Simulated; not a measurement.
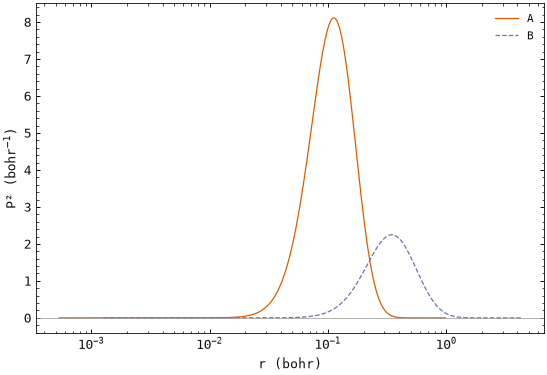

Two nuclei with the same 36 electrons, [Kr], were computed: Pu⁵⁸⁺; Zr⁴⁺. The calculation used the in-house radial solver at this level: non-relativistic Kohn-Sham, exchange-only LDA, spin-polarised, spherical densities, point nucleus.

The plot shows P² of the 3d up orbital in both runs.

Q: Assign A and B.

Answer: A is Pu⁵⁸⁺ (⟨r⟩ = 0.134 bohr, eigenvalue −6990 eV); B is Zr⁴⁺ (⟨r⟩ = 0.451 bohr, eigenvalue −218.9 eV). The larger nuclear charge pulls the orbital in.

Time and hardware: of two timed runs behind this, the shorter took 0.21 s of wall time and the longer 0.24 s, on one thread (processor not recorded).
